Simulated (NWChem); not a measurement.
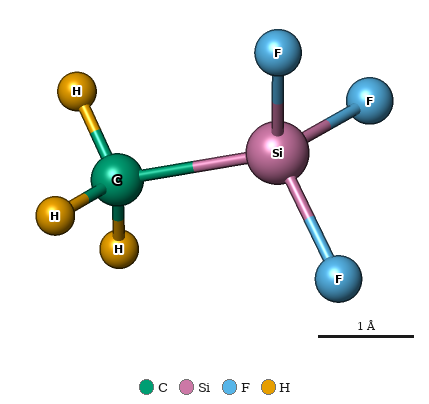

The input geometry (ball-and-stick view, seen at a tilt).

## CH$_{3}$F$_{3}$Si: energy and gradient calculation

- system: CH$_{3}$F$_{3}$Si
- method: PBE0/aug-cc-pVDZ, RKS (NWChem 7.3.0)

The geometry comes from this level: PBE0-D4/def2-TZVP.

**The program's output**
```
E = -17108.292196 eV
forces (eV/A):
C    -0.07333   -0.01759    0.05003
Si   -1.38968   -0.30077    0.90127
F     1.31198   -0.67353    0.59927
F    -0.08253   -0.52944   -1.49746
F     0.35929    1.54642   -0.13313
H    -0.01928   -0.19422   -0.00113
H     0.03780    0.07492    0.17710
H    -0.14424    0.09421   -0.09595
```

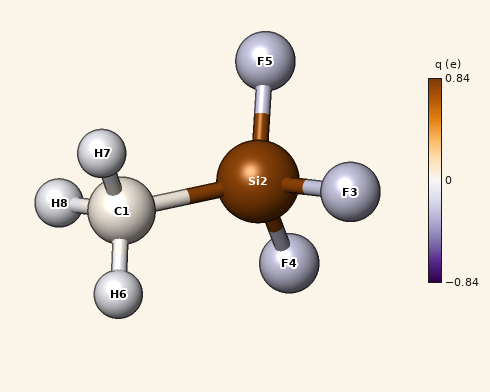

Löwdin charges, as the colour of each atom (ball-and-stick view, seen at a tilt; atoms are numbered from 1 in the order of the input). By element: C +0.05, Si +0.80, F −0.23 and H −0.06 e.

The run was set up as follows.

**Input file**
```python
from ase import Atoms
from ase.calculators.nwchem import NWChem

mol = Atoms(['C', 'Si', 'F', 'F', 'F', 'H', 'H', 'H'], positions=[
    [-0.805300, -0.182700, 0.524000],
    [0.702800, 0.141500, -0.456400],
    [1.973400, -0.547200, 0.179200],
    [0.569400, -0.403000, -1.932400],
    [1.014000, 1.686000, -0.557800],
    [-1.002200, -1.255200, 0.579500],
    [-0.690300, 0.199900, 1.540100],
    [-1.669800, 0.303700, 0.067900],
])

calc = NWChem(
    label='mymol',
    theory='dft',
    memory='2200 mb',
    basis='aug-cc-pVDZ',
    basispar='spherical bse',
    dft={'xc': 'pbe0', 'mult': '1', 'grid': 'fine', 'convergence': 'energy 1e-08', 'iterations': '100', 'mulliken': None, 'print': 'low'},
)
mol.calc = calc

forces = mol.get_forces()
e = mol.get_potential_energy()
print(f"E = {e:.6f} eV")
print("forces (eV/A):")
for s, f in zip(mol.symbols, forces):
    print(f"{s:2s} {f[0]:10.5f} {f[1]:10.5f} {f[2]:10.5f}")
```

**File mymol.nwi**
```
title "mymol"

permanent_dir mymol

scratch_dir mymol

start mymol

geometry units angstrom nocenter noautosym noautoz
  C  -8.0530000000000002e-01 -1.8270000000000000e-01 5.2400000000000002e-01
  Si 7.0279999999999998e-01 1.4149999999999999e-01 -4.5639999999999997e-01
  F  1.9734000000000000e+00 -5.4720000000000002e-01 1.7920000000000000e-01
  F  5.6940000000000002e-01 -4.0300000000000002e-01 -1.9323999999999999e+00
  F  1.0140000000000000e+00 1.6859999999999999e+00 -5.5779999999999996e-01
  H  -1.0022000000000000e+00 -1.2552000000000001e+00 5.7950000000000002e-01
  H  -6.9030000000000002e-01 1.9989999999999999e-01 1.5401000000000000e+00
  H  -1.6698000000000000e+00 3.0370000000000003e-01 6.7900000000000002e-02
end

memory 2200 mb

basis spherical bse noprint
   * library aug-cc-pVDZ
end

dft
  xc pbe0
  mult 1
  grid fine
  convergence energy 1e-08
  iterations 100
  mulliken
  print low
end

task dft gradient
```

Launched with:
```bash
export ASE_NWCHEM_COMMAND="nwchem PREFIX.nwi > PREFIX.nwo"
python run.py
```

**Results in brief**

```tsv
quantity	value
outcome	converged
total energy	−628.718147 hartree
largest force	1.683 eV/Å
hardware	1 thread of Intel Xeon (Sapphire Rapids), 16 GiB of memory available, shared host
wall time	3.3 min
peak memory	0.14 GiB
```
